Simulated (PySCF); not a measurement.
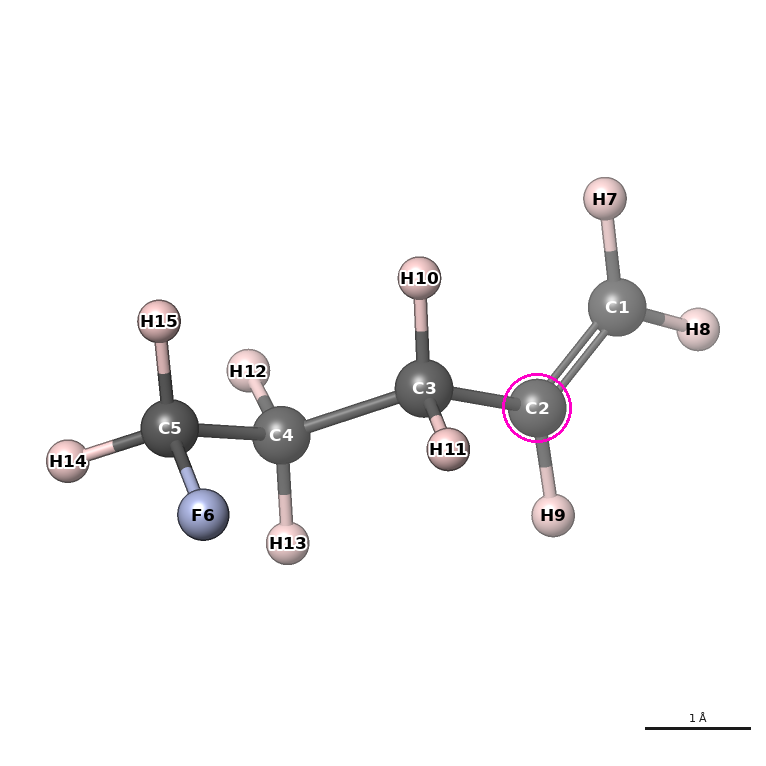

Orthographic view. Distant atoms are faded towards the background colour. The computed structure is the end point of a PBE0-D3(BJ)/def2-SVP optimisation. No frequency run is at hand to confirm it as a minimum.

### Name the neighbours of the circled atom.

The circled atom is C2; it is bonded to C1, C3, H9.

### What is the shortest path along bonds from the circled atom to F6?

C2–C3–C4–C5–F6, 4 bonds; through space the two are 4.26 Å apart.

### Of C3 and H11, which is nearer the viewer?

H11; the bond to C3 points away from the viewer, so it looks shorter than its 1.10 Å.

### Which two atoms are farthest apart in space?

H8 and H14, 6.63 Å.

Time and hardware: the PBE0-D3(BJ)/def2-SVP geometry optimisation behind this (15 atoms in its input) took 28 s on one thread (processor not recorded).
